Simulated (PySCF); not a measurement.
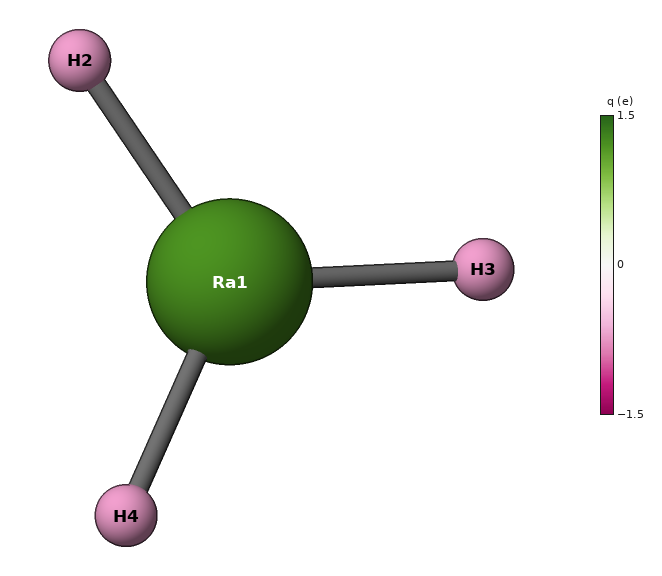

Atoms are coloured by their atomic polar tensor charges. The species has charge −1 and is a spin singlet. Computed geometry: PBE0/x2c-TZVP (spin-free X2C) optimisation. Method: RKS-based PBE0, Ra cc-pVTZ-X2C, H x2c-TZVPall; spin-free X2C-1e, Gaussian nucleus; density fitting (PySCF 2.14.0).

List the atomic polar tensor charges.

| atom | value (e) |
| --- | --- |
| Ra1 | 1.21 |
| H2 | −0.74 |
| H3 | −0.74 |
| H4 | −0.74 |

Time and hardware: the PySCF run behind this (4 atoms in its input) took 91 s of wall time on 2 threads of Arm Neoverse N1. The host was shared, so the time is rough.
